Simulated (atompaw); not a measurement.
# Yb: generating and testing a PAW (atompaw) potential

Task: generate the file, and judge it by its logarithmic derivatives, its ghosts and its cutoff.

The numbers are computed with atompaw 4.2.0.5 (PBE, scalar-relativistic, spin-unpolarised reference atom).

### 1 The atom and the settings

Typed settings, in words:

```json
{
 "element": "ytterbium (Yb, Z = 70)",
 "type": "PAW",
 "frozen core": "[Kr]",
 "valence charge": "34",
 "reference configuration": "4d10 4f14 5s2 5p6 5d0 6s2 6p0",
 "partial waves": "5s (bound): rc 1.30 bohr; 6s (bound): rc 2.20 bohr; 5p (bound): rc 2.60 bohr; 6p (bound, empty): rc 3.00 bohr; 4d (bound): rc 0.80 bohr; 5d (bound, empty): rc 3.00 bohr; 4f (bound): rc 0.90 bohr; 4f channel at 3.45 Ry: rc 0.90 bohr",
 "local potential": "troulliermartins scheme with l = 4 at 0 Ry, radius 2.00 bohr",
 "core correction": "smooth core density matched at 2.30 bohr",
 "augmentation charge": "sinc compensation charge, radius 2.65 bohr; PAW radius 3.00 bohr; waves and projectors: custom rrkj gramschmidtortho"
}
```

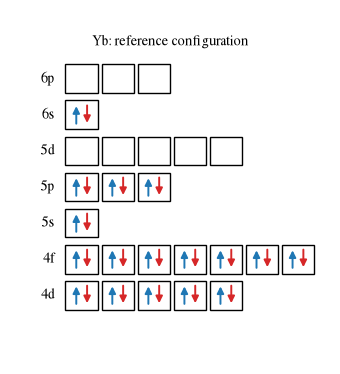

The outer shells as boxes. The arrows follow Hund's rule for the drawing; the calculation itself is spin-unpolarised.

An earlier all-electron run gives the scale for the radii.

All-electron outer shells of the reference configuration (PBE, scalar-relativistic, ld1.x):

```csv
shell,level (eV),outermost node (bohr),outermost maximum (bohr)
4s,-460.12,0.25,0.46
4p,-338.25,0.26,0.48
4d,-177.93,0.24,0.49
5s,-54.92,0.58,1.07
5p,-27.42,0.62,1.24
6s,-3.92,1.47,3.28
4f,-3.01,–,0.49
6p,-1.11,1.81,4.66
5d,-0.67,0.70,2.12
```

### 2 The generation run

Yb.input

```
Yb 70
GGA-PBE scalarrelativistic loggrid 2001 logderivrange -15 5 501
6 6 5 4 0 0
6 1 0
5 2 0
0 0 0
c
c
c
c
v
v
c
c
c
v
v
c
v
v
v
3
3.00 2.65 2.00 2.30
n
n
n
y
3.45
n
custom rrkj gramschmidtortho sinc
4 0 troulliermartins
1.30
2.20
2.60
3.00
0.80
3.00
0.90
0.90
PWSCFOUT
UPFDX 0.0125d0 UPFXMIN -7.d0 UPFZMESH 70.d0
END
```

The run is started by

```console
atompaw < Yb.input > Yb.log
```

The output, the file Yb (summary file):

```text
 Completed calculations for Yb (AE)

 Exchange-correlation type: GGA, Perdew-Burke-Ernzerhof

 Radial integration grid is logarithmic 
 r0 =   9.7284957E-05 h =   6.8099470E-03   n =      2001 rmax =   8.0000000E+01

 Scalar relativistic calculation

 AEatom converged in  72 iterations
   nz     =  70.00
   delta  =       1.908638266126E-15

 All Electron Orbital energies:         
  n  l      occupancy      energy
  1  0      2.0000000E+00 -4.5014853E+03
  2  0      2.0000000E+00 -7.6265601E+02
  3  0      2.0000000E+00 -1.7190184E+02
  4  0      2.0000000E+00 -3.3818710E+01
  5  0      2.0000000E+00 -4.0371736E+00
  6  0      2.0000000E+00 -2.8813372E-01
  2  1      6.0000000E+00 -6.7208929E+02
  3  1      6.0000000E+00 -1.4460612E+02
  4  1      6.0000000E+00 -2.4861437E+01
  5  1      6.0000000E+00 -2.0157664E+00
  6  1      0.0000000E+00 -8.1342736E-02
  3  2      1.0000000E+01 -1.1139965E+02
  4  2      1.0000000E+01 -1.3078161E+01
  5  2      0.0000000E+00 -4.9093277E-02
  4  3      1.4000000E+01 -2.2178771E-01

 Total energy
   Total                    :   -28119.60969856126758

 ---
 Completed calculations for Yb (SC)

 Exchange-correlation type: GGA, Perdew-Burke-Ernzerhof

 Radial integration grid is logarithmic 
 r0 =   9.7284957E-05 h =   6.8099470E-03   n =      2001 rmax =   8.0000000E+01

 Scalar relativistic calculation

 SCatom converged in   4 iterations
   nz     =  70.00
   delta  =       1.319817958278E-14

 Valence Electron Orbital energies:         
  n  l      occupancy      energy
   5  0      2.0000000E+00 -4.0371736E+00
   6  0      2.0000000E+00 -2.8813372E-01
   5  1      6.0000000E+00 -2.0157664E+00
   6  1      0.0000000E+00 -8.1342736E-02
   4  2      1.0000000E+01 -1.3078161E+01
   5  2      0.0000000E+00 -4.9093277E-02
   4  3      1.4000000E+01 -2.2178771E-01

 Total energy
   Total                    :   -28119.60969857184318
   Valence                  :    -1774.67117661787483

 PAW parameters: 
       lmax =            3
         rc =    3.0029675806369642     
        irc =         1519
   rc_shape =    2.6565219303756553     
    rc_vloc =    2.0093235024805391     
    rc_core =    2.3025177652348368     
   Vloc: Norm-conserving Troullier-Martins with l= 4;e=   0.0000E+00
   Projector type: RRKJ pseudization + Gram-Schmidt ortho.
   Sinc^2 compensation charge shape zeroed at   2.6565E+00

 Number of basis functions     8
 No.   n  nodes  l      Energy         Cp coeff         Occ
  1    5    4    0   -0.4037174E+01  0.1000000E+01  0.2000000E+01
  2    6    5    0   -0.2881337E+00 -0.9201175E-01  0.2000000E+01
  3    5    3    1   -0.2015766E+01  0.1000000E+01  0.6000000E+01
  4    6    4    1   -0.8134274E-01  0.1755986E+01  0.0000000E+00
  5    4    1    2   -0.1307816E+02  0.1000000E+01  0.1000000E+02
  6    5    2    2   -0.4909328E-01  0.9306499E-01  0.0000000E+00
  7    4    0    3   -0.2217877E+00  0.1000000E+01  0.1400000E+02
  8  999    1    3    0.3450000E+01  0.2761456E-01  0.0000000E+00

 Eigenvalues of overlap operator (in the basis of projectors):
    1        7.87500399E-02
    2        1.47130506E-01
    3        1.02926132E+00
    4        1.55288884E+00
    5        1.64185018E+00
    6        1.45985616E+01
    7        1.21235496E+04
    8        5.90265130E+09

 Orbital leakage outside PAW augmentation regions
   orb  is_core?  %out_of_sphere
   1 0    T           0.00
   2 0    T           0.00
   3 0    T           0.00
   4 0    T           0.00
   5 0    F           0.12
   6 0    F          72.41
   2 1    T           0.00
   3 1    T           0.00
   4 1    T           0.00
   5 1    F           1.20
   6 1    F          93.53
   3 2    T           0.00
   4 2    F           0.00
   5 2    F          57.52
   4 3    F           0.64

 Summary of PAW energies
   Total valence energy     :  -1774.52154277716500
   Smooth energy            :    115.97170953779136
   One center               :  -1890.49325231495641
   Smooth kinetic           :    511.00161532257647
   Vloc energy              :   -409.52841960408085
   Smooth exch-corr         :    -55.24649455176166
   One-center xc            :   -530.30189571305607
```

It took 30 s on 1 thread of Intel Xeon 6975P-C, shared host.

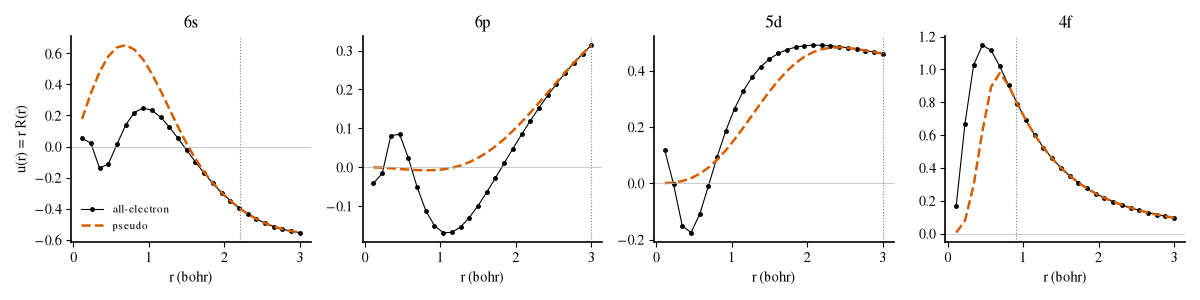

Bound waves of the atom and their pseudo partners (6s, 6p, 5d, 4f), with the matching radii dotted. The curves join 26 sampled radii, too few to resolve the innermost nodes.

### 3 Logarithmic derivatives

Taken from the files of the generation run. The phase is arctan(r·u′/u) with u = r·R, unwrapped, with energies in Ry. A pole is an energy at which the radial function vanishes at the test radius. The pseudo phase is shifted by a multiple of π to meet the all-electron one at the reference energy. Levels narrower than the energy grid can be missing from the poles. The last column is the largest difference on the grid between −1 and +1 Ry.

| channel | radius (bohr) | reference (Ry) | poles AE | poles PS | window around the reference with phases within 0.05 rad (Ry) | largest difference near zero (rad) |
| --- | --- | --- | --- | --- | --- | --- |
| s | 3.00 | -0.29 | -4.01, 1.82 | -4.01, 1.81 | below 3.8 | 0.000 |
| p | 3.00 | -0.08 | -1.93, 3.13 | -1.93, 1.98 | below 0.5 | 0.150 |
| d | 3.00 | -0.05 | 0.66 | 0.40, 1.46 | below 0.2 | 2.777 |
| f | 3.00 | -0.22 | -0.22, 3.40 | -0.22, 3.40 | the whole range | 0.000 |

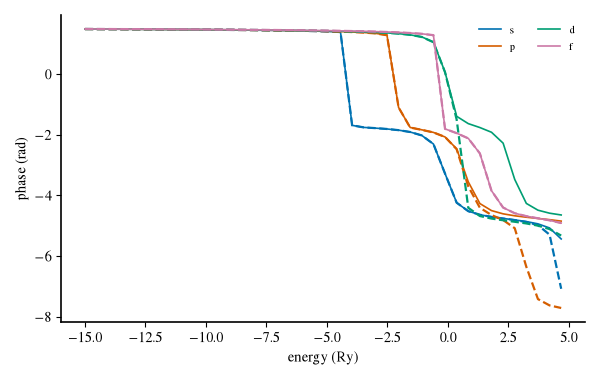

All-electron (solid) and pseudo (dashed) phases against energy.

### 4 Plane-wave convergence, by spherical Bessel functions

A separate test, outside the generator: the pseudo-atom's Hamiltonian at the reference potential is diagonalised in spherical Bessel functions j_l(qr) that vanish at 20 bohr, with q² up to the cutoff.

All-electron valence levels (Ry): 5s -4.0372, 6s -0.2881, 5p -2.0158, 6p -0.0813, 4d -13.0782, 5d -0.0491, 4f -0.2218. The lowest levels of each channel (Ry) by cutoff; the last column sums, over occupied levels, occupation times the distance from the level at 400 Ry. A positive value at high cutoff is not a bound level.

```csv
cutoff (Ry),s #1,s #2,p #1,p #2,d #1,d #2,f #1,Σ f·Δε (mRy)
8,-4.0060,-0.2514,-1.9718,-0.0813,-0.2919,-0.0431,0.0978,132730.6
18,-4.0360,-0.2869,-2.0156,-0.0813,-0.3001,-0.0490,0.0978,132254.8
35,-4.0363,-0.2881,-2.0158,-0.0813,-0.7394,-0.0491,0.0978,127857.3
55,-4.0369,-0.2881,-2.0158,-0.0813,-5.6538,-0.0491,0.0978,78712.0
90,-4.0370,-0.2881,-2.0158,-0.0813,-11.6190,-0.0491,0.0977,19059.6
140,-4.0371,-0.2881,-2.0158,-0.0813,-13.0231,-0.0491,-0.1883,1013.4
230,-4.0371,-0.2881,-2.0158,-0.0813,-13.0745,-0.0491,-0.2201,54.1
300,-4.0371,-0.2881,-2.0158,-0.0813,-13.0775,-0.0491,-0.2213,6.9
400,-4.0371,-0.2881,-2.0158,-0.0813,-13.0778,-0.0491,-0.2216,0.0
```

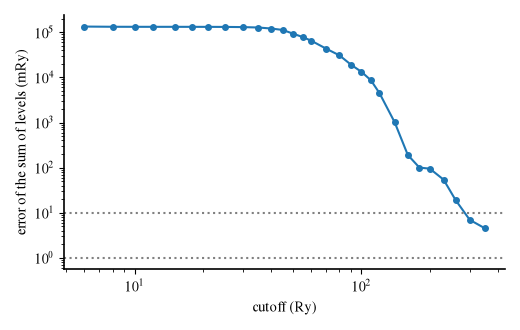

Occupation-weighted error of the valence levels against the cutoff; the dotted lines mark 10 and 1 mRy.

The sum stays within 10 mRy from 300 Ry and within 1 mRy only somewhere over 300 Ry. The sum leaves out empty levels, which can need more. Ghost test: no level below the all-electron spectrum of its channel (s, p, d, f tested).

### 5 Results

```
                                                quantity                                                      value
               cutoffs for 10 and 1 mRy, occupied levels                                     300 Ry and over 300 Ry
                                            bound ghosts                                                 none found
largest phase difference near zero energy, channels read                                                  2.777 rad
         lowest eigenvalue of the overlap (Bessel basis)                                                  0.066 (s)
        share of valence orbitals outside the PAW sphere  5s 0 %, 6s 72 %, 5p 1 %, 6p 94 %, 4d 0 %, 5d 58 %, 4f 1 %
                                                UPF file                                                    written
```

What this shows: The potential is very hard: the looser tolerance needs 300 Ry. The tighter tolerance needs over 300 Ry, and converged work needs a cutoff nearer that. It is free of bound ghosts as far as tested. Of the channels read, d scatters worst near zero energy, by up to 2.78 rad. In the p channel the atom's pole at 3.13 Ry sits lower, at 1.98 Ry, in the pseudo curve. The pseudo curves have a pole with no partner nearby in the atom's: d at 1.46 Ry. At positive energy that is a spurious or a displaced resonance. These are tests on the free atom; a crystal test is still owed.
